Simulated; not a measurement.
# Where the states of amorphous (GeTe)₂₄(Sb₂Te₃)₅ lie

Amorphous (GeTe)₂₄(Sb₂Te₃)₅. The cell has 73 atoms. It was melted and quenched with a machine-learned potential, then relaxed with the functional used here. Calculated with the PBE functional (a plane-wave cutoff of 420 eV and the Γ point alone). The curves show what each element contributes.

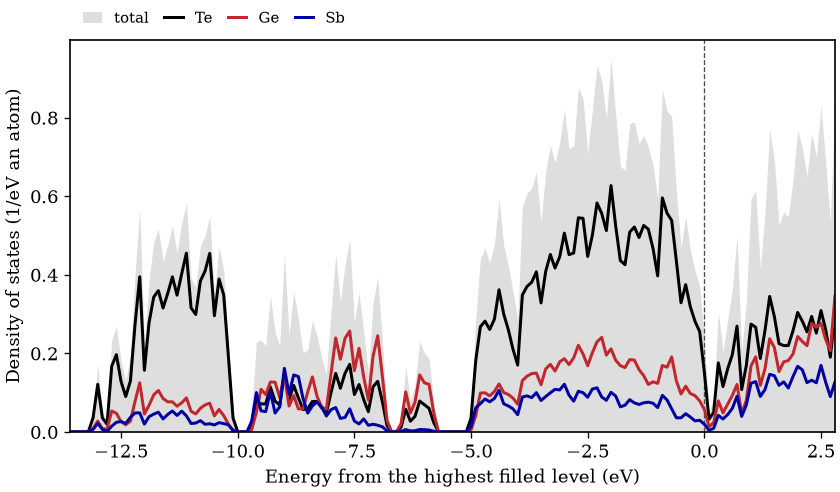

The gap between the highest filled and the lowest empty level is 0.3 eV. Only the Γ point was run; other k-points may narrow this a little. The uppermost 1.5 eV of filled states are mostly Te p (about 70 %), then Ge p (15 %). In the first eV above the gap, Te p has the largest share (about 50 %). Gaps from PBE are as a rule too small. Spin–orbit coupling is left out. Another cell of the same composition would give somewhat different levels, above all at the edges of the gap, where single levels can stand apart from the rest.

Cost of the run (SCF and DOS, PBE+D3(BJ), Ge24Sb10Te39, 73 atoms, k-mesh 1×1×1, cutoff 420 eV): 50 s of wall time on 4 threads of Arm Neoverse V2, shared host.
